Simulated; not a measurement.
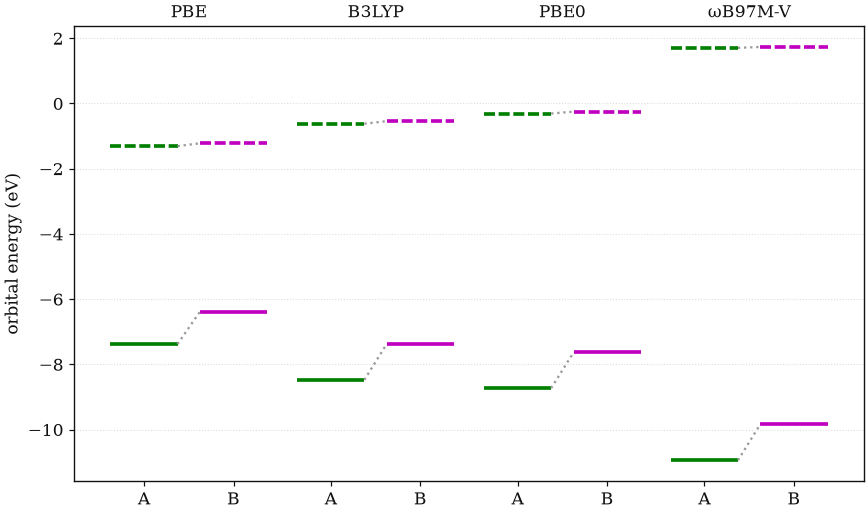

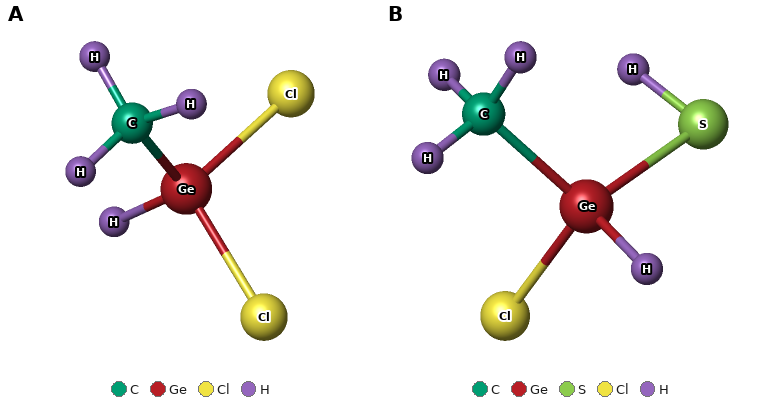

One change: A, CH₄Cl₂Ge (SMILES [CH3][GeH]([Cl])[Cl]), becomes B, CH₅ClGeS (SMILES [CH3][Ge@H]([SH])[Cl]). Cl on Ge is replaced by SH. HOMO (solid) and LUMO (dashed) computed in def2-TZVPP at PBE0-D4/def2-TZVP geometries, both minima by their frequencies, gas phase. Empty levels above zero depend strongly on the basis.

What does the change do to HOMO and LUMO?

PBE: the HOMO rises by 0.99 eV, the LUMO rises by 0.09 eV, and the separation goes from 6.07 to 5.16 eV. B3LYP: the HOMO rises by 1.11 eV, the LUMO rises by 0.08 eV, and the separation goes from 7.86 to 6.83 eV. PBE0: the HOMO rises by 1.10 eV, the LUMO rises by 0.06 eV, and the separation goes from 8.42 to 7.38 eV. ωB97M-V: the HOMO rises by 1.11 eV, the LUMO rises by 0.03 eV, and the separation goes from 12.65 to 11.56 eV.

Do the functionals agree on the effect?

They agree on the direction for both levels; the HOMO shift lies between 0.99 and 1.11 eV and the LUMO shift between 0.03 and 0.09 eV, while the separations themselves differ by up to 6.6 eV between functionals.
